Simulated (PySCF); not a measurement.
C$_{6}$H$_{7}$NO: NMR shielding calculation

System: C$_{6}$H$_{7}$NO (2-pyridinemethanol), SMILES OCc1ccccn1.
Method: GIAO PBE0/pcSseg-1 NMR shielding, non-relativistic, gas phase (PySCF 2.14.0).

The geometry comes from this level: GFN2-xTB, MD frame at 250 fs, 400 K. It belongs to a series of runs on one base structure; here: MD frame at 250 fs, 400 K. Figures and captions count atoms from 1; the log counts them from 0 in places.

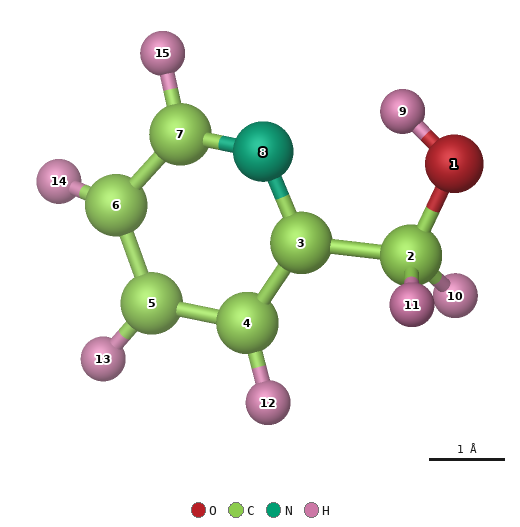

Fig. 1: The input geometry (ball-and-stick view, seen at a tilt; atoms are numbered from 1 in the order of the input).

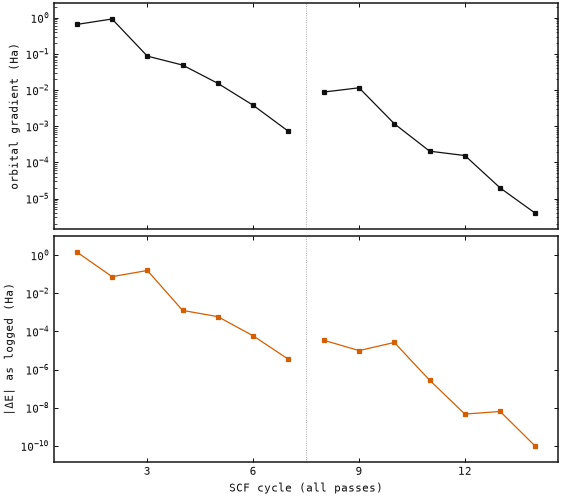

Fig. 2: Convergence of the self-consistent field: orbital gradient and size of the energy change against the SCF cycle. The dotted line marks the change from a coarse to the final integration grid. The first 7 cycles use a coarse grid, the final grid takes over at cycle 8, and the field converges after 14 cycles in all.

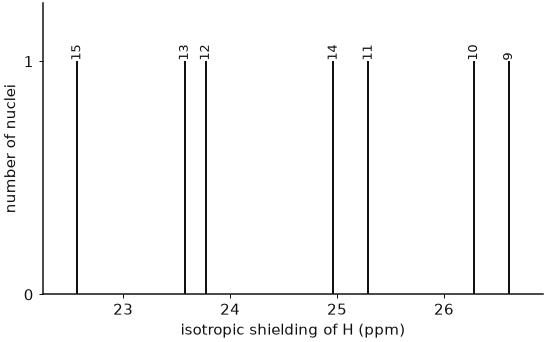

Fig. 3: Isotropic shieldings of the hydrogen nuclei in this fixed geometry, labelled by atom number; shielding grows to the right, so chemical shift grows to the left. The least shielded is H15 (22.6 ppm), the most shielded H9 (26.6 ppm).

These pictures come from the run below.

**Input file**
```
{"job": {"kind": "nmr", "xc": "PBE0", "basis": "pcSseg-1", "pop": false}, "charge": 0, "multiplicity": 1}
O      2.451400     0.151100     0.112000
C      1.457000    -0.839000     0.093400
C      0.111700    -0.207700     0.183800
C     -1.014000    -1.017700    -0.007300
C     -2.243000    -0.388800    -0.278700
C     -2.267400     1.006200    -0.333700
C     -1.060300     1.652100    -0.178900
N      0.043700     1.119200     0.212500
H      2.003900     1.029600     0.051200
H      1.639200    -1.603000    -0.696100
H      1.510200    -1.382200     1.094200
H     -1.079700    -2.108300     0.114700
H     -3.175600    -0.906200    -0.436000
H     -3.043300     1.505700    -0.852000
H     -0.966700     2.742800    -0.362000
```

The first line tells a small driver script what to run in PySCF; the rest is the geometry in Å.

Launch command:
```bash
OMP_NUM_THREADS=1 python <driver script> task.json out
```

**Log**
```
coarse grid: 13008 points
cycle   1  E = -362.1898420292  dE =  1.470e+00  |g| = 6.562e-01  |ddm| = 3.659e+00
cycle   2  E = -362.1149978245  dE =  7.484e-02  |g| = 9.285e-01  |ddm| = 1.412e+00
cycle   3  E = -362.2723101651  dE = -1.573e-01  |g| = 8.716e-02  |ddm| = 9.034e-01
cycle   4  E = -362.2735755543  dE = -1.265e-03  |g| = 4.929e-02  |ddm| = 1.322e-01
cycle   5  E = -362.2741712619  dE = -5.957e-04  |g| = 1.536e-02  |ddm| = 6.006e-02
cycle   6  E = -362.2742298282  dE = -5.857e-05  |g| = 3.803e-03  |ddm| = 1.688e-02
cycle   7  E = -362.2742332862  dE = -3.458e-06  |g| = 7.233e-04  |ddm| = 4.130e-03
final grid: 127056 points
cycle   8  E = -362.3289052763  dE = -3.446e-05  |g| = 8.838e-03  |ddm| = 3.624e-02
cycle   9  E = -362.3288953746  dE =  9.902e-06  |g| = 1.159e-02  |ddm| = 1.781e-02
cycle  10  E = -362.3289217457  dE = -2.637e-05  |g| = 1.173e-03  |ddm| = 1.006e-02
cycle  11  E = -362.3289220220  dE = -2.763e-07  |g| = 2.046e-04  |ddm| = 1.126e-03
cycle  12  E = -362.3289220266  dE = -4.624e-09  |g| = 1.547e-04  |ddm| = 3.419e-04
cycle  13  E = -362.3289220329  dE = -6.346e-09  |g| = 1.965e-05  |ddm| = 1.620e-04
cycle  14  E = -362.3289220330  dE = -9.368e-11  |g| = 3.890e-06  |ddm| = 2.563e-05
converged SCF energy = -362.3289220330

GIAO shielding tensors (ppm)
atom      isotropic    diamagn.    paramagn.     s11        s22        s33       span
  0 O      323.549     387.926     -64.377    285.483    309.925    375.240     89.757
  1 C      117.251     243.057    -125.806     87.402    106.310    158.040     70.638
  2 C       16.716     256.108    -239.392    -78.165    -18.340    146.651    224.815
  3 C       57.442     254.766    -197.324    -53.341     52.104    173.561    226.902
  4 C       34.261     254.126    -219.865    -90.861     15.992    177.650    268.511
  5 C       62.989     259.534    -196.545    -50.572     61.471    178.068    228.639
  6 C       29.880     250.107    -220.227    -76.671     23.743    142.569    219.240
  7 N      -47.052     333.433    -380.485   -306.510   -147.920    313.274    619.784
  8 H       26.606      32.202      -5.597     14.245     25.609     39.964     25.719
  9 H       26.279      28.255      -1.977     21.104     26.491     31.241     10.137
 10 H       25.294      27.056      -1.762     20.407     25.573     29.901      9.494
 11 H       23.771      31.284      -7.513     20.432     22.784     28.097      7.665
 12 H       23.575      30.075      -6.500     20.694     23.139     26.892      6.198
 13 H       24.966      30.752      -5.786     22.603     24.344     27.952      5.349
 14 H       22.569      29.077      -6.509     17.238     24.308     26.159      8.921
```

**Key numbers**

- outcome: converged
- total energy: −362.328922 hartree
- HOMO: −7.09 eV
- LUMO: −1.15 eV
- dipole moment: 3.75 D
- isotropic shielding, O: 323.5 ppm
- isotropic shielding, C: 16.7 to 117.3 ppm
- isotropic shielding, N: −47.1 ppm
- isotropic shielding, H: 22.6 to 26.6 ppm
- hardware: 1 CPU thread, shared host
- wall time: 51 s
- peak memory: 0.76 GiB

Hardware: one thread of AMD EPYC. The machine was shared with other jobs.
